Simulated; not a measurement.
# Pd(100) / 5.0 Å vacuum / Rh(100): current against voltage, part 2 of 2

How does Pd(100) / 5.0 Å vacuum / Rh(100) conduct as the bias rises, and where does the voltage fall?

unnamed code; plane-wave DFT, PBE, PAW files; density and current solved under bias between two reservoirs (Landauer), atoms on ideal sites; PAW set soft_1.

So far: Set-up; Current against voltage.

### 2. Current against voltage (continued)

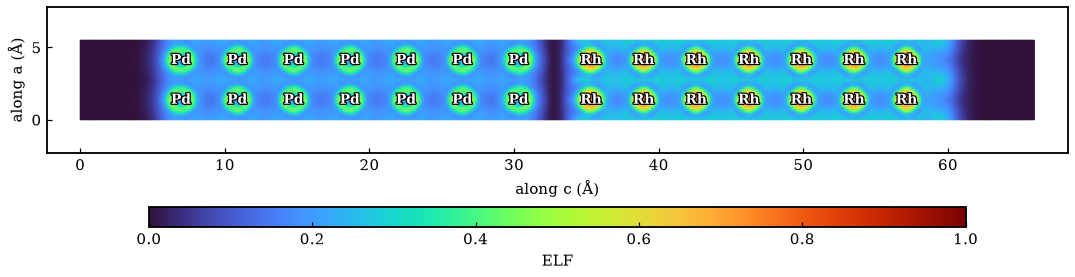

ELF in the ca plane at fractional y = 0.000, with atoms of Pd and Rh within 0.2 Å of it. It is the smooth field of the valence electrons, not physical close to the nuclei. The map starts off the cell's origin, so that atoms lie inside it.

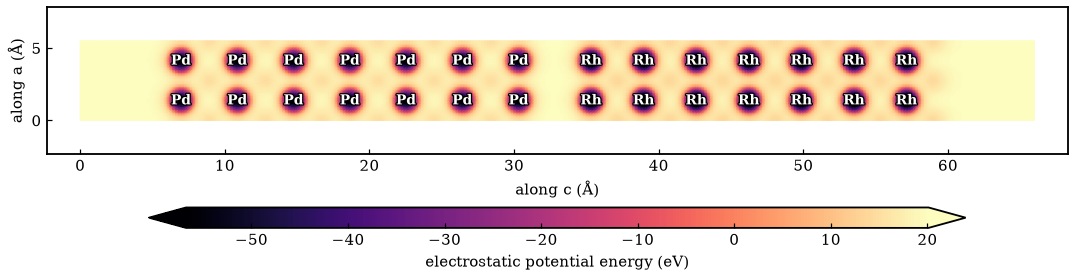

Electrostatic potential energy in the ca plane at fractional y = 0.000, with atoms of Pd and Rh within 0.2 Å of it. With pseudopotentials it is smooth inside the atoms' cores, unlike the true potential. The map starts off the cell's origin, so that atoms lie inside it.

The biased cycles converged, and the potential of a lead differs from one period to the next by at most 42 meV, within some hundredths of an eV as wanted.

By hand: at 0.6 V the transmission averages 0.0903 per spin between −V/2 and V/2, so I ≈ G0 T V = 7.748×10⁻⁵ S × 0.0903 × 0.6 V = 4.2e-6 A, against 4.2e-6 A from the program's sum.

### 3. Slope of the curve

This step: plane-wave DFT, PBE, PAW files; density and current solved under bias between two reservoirs (Landauer), differences of the sweep; PAW set soft_1.

dI/dV by differences against bias:

| bias (V) | dI/dV by differences (G0 a cell) |
| --- | --- |
| -0.450 | 0.0839 |
| -0.150 | 0.0802 |
| 0.150 | 0.0842 |
| 0.450 | 0.0948 |

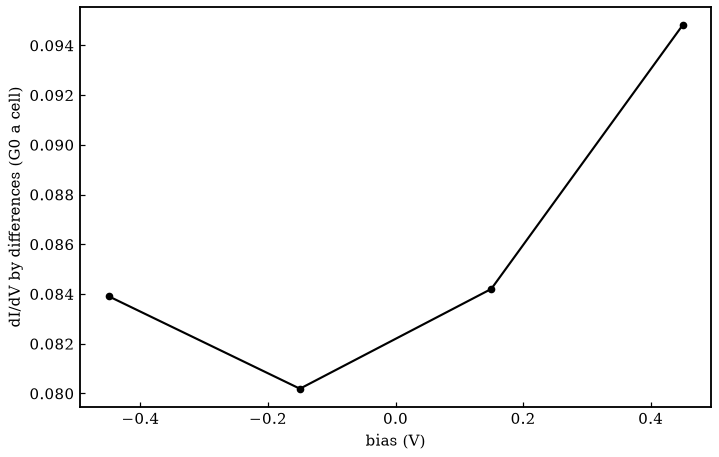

dI/dV by differences against bias.

Rectification, by row:

| \|V\| (V) | I(+V) / \|I(-V)\| |
| --- | --- |
| 0.3 | 1.05 |
| 0.6 | 1.091 |

### 4. The same junction, with changed settings

A repeat with a deliberate mistake in the input, to see how the program answers it.

This step: plane-wave DFT, PBE, PAW files; density and current solved under bias between two reservoirs (Landauer), atoms on ideal sites; changed: output.current_voltage.de = 0.2.

Contents of input.yaml:

```yaml
crystal:
  lattice:
    - [2.7505039575, 0.0, 0.0]
    - [0.0, 2.7505039575, 0.0]
    - [0.0, 0.0, 65.9692530326]
  atoms:
    - { symbol: Pd, position: [0.0, 0.0, 0.1061100388] }
    - { symbol: Pd, position: [0.5, 0.5, 0.1355919552] }
    - { symbol: Pd, position: [0.0, 0.0, 0.1650738715] }
    - { symbol: Pd, position: [0.5, 0.5, 0.1945557879] }
    - { symbol: Pd, position: [0.0, 0.0, 0.2240377042] }
    - { symbol: Pd, position: [0.5, 0.5, 0.2535196206] }
    - { symbol: Pd, position: [0.0, 0.0, 0.283001537] }
    - { symbol: Pd, position: [0.5, 0.5, 0.3124834533] }
    - { symbol: Pd, position: [0.0, 0.0, 0.3419653697] }
    - { symbol: Pd, position: [0.5, 0.5, 0.371447286] }
    - { symbol: Pd, position: [0.0, 0.0, 0.4009292024] }
    - { symbol: Pd, position: [0.5, 0.5, 0.4304111187] }
    - { symbol: Pd, position: [0.0, 0.0, 0.4598930351] }
    - { symbol: Rh, position: [0.0, 0.0, 0.53568592] }
    - { symbol: Rh, position: [0.5, 0.5, 0.563240077] }
    - { symbol: Rh, position: [0.0, 0.0, 0.590794234] }
    - { symbol: Rh, position: [0.5, 0.5, 0.618348391] }
    - { symbol: Rh, position: [0.0, 0.0, 0.645902548] }
    - { symbol: Rh, position: [0.5, 0.5, 0.673456705] }
    - { symbol: Rh, position: [0.0, 0.0, 0.7010108621] }
    - { symbol: Rh, position: [0.5, 0.5, 0.7285650191] }
    - { symbol: Rh, position: [0.0, 0.0, 0.7561191761] }
    - { symbol: Rh, position: [0.5, 0.5, 0.7836733331] }
    - { symbol: Rh, position: [0.0, 0.0, 0.8112274901] }
    - { symbol: Rh, position: [0.5, 0.5, 0.8387816471] }
    - { symbol: Rh, position: [0.0, 0.0, 0.8663358042] }
    - { symbol: Rh, position: [0.5, 0.5, 0.8938899612] }
kpoints:
  mp_grid: { grid: [7, 7, 1] }
hamiltonian:
  xc: pbe
  pseudopotentials: { kind: paw, paw: { folder: soft_1 } }
scf:
  occupations: { method: fermi_dirac, width: 0.1 }
  max_iter: 80
output:
  current_voltage:
    leads: [[5, 7], [19, 21]]
    bias: [0.3, -0.3, 0.6, -0.6]
    kmesh: [20, 20]
    de: 0.2
    electrode_ends: [12, 13]
  write_potential: true
  write_density: true
  volumetric_format: npy
```

Launch:

```bash
$ dft run input.yaml --threads 4 --pin off --max-ram 15360MiB --backend cpu --events-out ev --progress --plain --runs-dir out
```

Numbers of over 12 decimals in the logs are rounded to 6 here.

Log:

```text
Error: inconsistent input (output.current_voltage.de, output.current_voltage.temperature): de is over the widest step at this temperature, 0.0387 eV: lower de, or raise temperature
```

Elapsed: 0.05 s, on 4 threads of Arm Neoverse V1, shared host; peak memory 0.062 GiB.

The input was rejected at the start.

The program's message: “Error: inconsistent input (output.current_voltage.de, output.current_voltage.temperature): de is over the widest step at this temperature, 0.0387 eV: lower de, or raise temperature”

The change that led to it: output.current_voltage.de = 0.2.

### 5. Results

| Quantity | Value |
| --- | --- |
| conductance at 0 V | 7.9e13 S/m² |
| current density at -0.6 V | -5.04e13 A/m² |
| current density at -0.3 V | -2.46e13 A/m² |
| current density at 0.3 V | 2.59e13 A/m² |
| current density at 0.6 V | 5.50e13 A/m² |
| voltage drop at 0.6 V | 0.584 V |

The junction passes 5.5e13 A/m² at 0.6 V and has a conductance of 7.9e13 S/m² at 0 V. With 0.078 G0 per surface cell the junction lies between tunnelling and contact. 97.4 % of the bias falls between the cuts in the two leads at 0.6 V, the rest at the reservoirs. From 0.3 to 0.6 V in size, I/V changes by a factor of 1.1 on the positive branch (near linear) and 1.0 on the negative one (near linear). At ±0.6 V the current is 1.1 times larger when the lower lead has the higher Fermi level, and the half mesh gives the same sense (1.1). On every other k-point the current differs by up to 4.2 % (at -0.3 V), a sign, though no proof, that the mesh serves. Rh(100) is stretched by 2.3 % in plane to fit Pd(100), at its own atomic volume.

[Logs are printed without paths, hosts, clocks, repeated set-up lines and the standing remarks that a program may print on its own settings, such as how far it seeks lower states.]

[Hosts, paths, dates, database ids (printed as entryN), source tags and the programs' standing remarks are cut or masked in the printed files.]
